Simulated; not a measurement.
# Neighbours in LiBr, shell by shell

LiBr in the cubic space group F4̄3m; a = 5.805 Å. The picture shows the structure after relaxing cell and atoms with PBEsol.

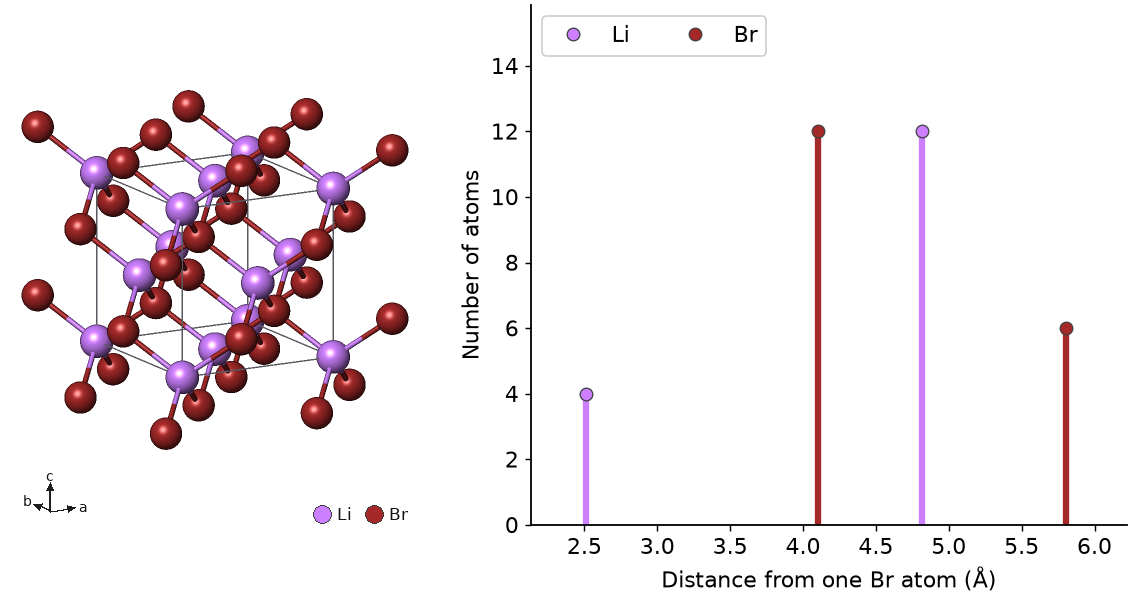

Counting outward from one Br, the atoms come in shells: 4 Li at 2.51 Å, 12 Br at 4.10 Å, 12 Li at 4.81 Å and 6 Br at 5.81 Å. These are the distances at which a pair distribution function of the crystal peaks. The nearest other Br atoms lie 4.10 Å away, 1.63 times as far as the first shell.

| distance (Å) | element | atoms |
| --- | --- | --- |
| 2.514 | Li | 4 |
| 4.105 | Br | 12 |
| 4.813 | Li | 12 |
| 5.805 | Br | 6 |

This arrangement was built for the calculation; it isn't taken from a measured crystal.

Run time: 1.3 s on 4 threads of Arm Neoverse V2, shared host (cell relaxation, PBEsol, LiBr, 2 atoms, k-mesh 6×6×6, cutoff 420 eV).
